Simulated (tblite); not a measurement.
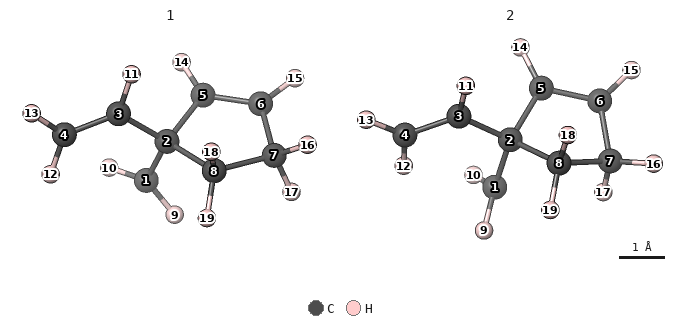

Two geometries of C8H11 (multiplicity 2), drawn at one scale. One is the start of a relaxation, the other its converged end. The picture is a ball-and-stick view, seen at a tilt.

Method: GFN2-xTB geometry optimisation, gas phase in tblite 0.8.0. 

Q: Which geometry has the lower energy?

A: Structure 1 is the relaxed one. Over 148 geometry steps the energy falls by 15.0 kcal/mol. H9 moves most after the best rigid fit: 1.30 Å. By element the largest moves are H 1.30 Å, C 0.37 Å. Some distances before and after: C2–C8 1.501 → 1.550 Å, C5–C6 1.353 → 1.324 Å, C1–H9 1.096 → 1.073 Å, C8–H19 1.110 → 1.088 Å. Among the angles between lasting bonds that change: C1–C2–C5 112.9° → 102.8°, H16–C7–H17 114.7° → 107.4°, C7–C6–H15 129.0° → 121.7°. Among other motions, torsion angles change about C2–C3 by about 25°. The run took 0.99 s on 1 thread of Arm Neoverse V1, on a shared host.
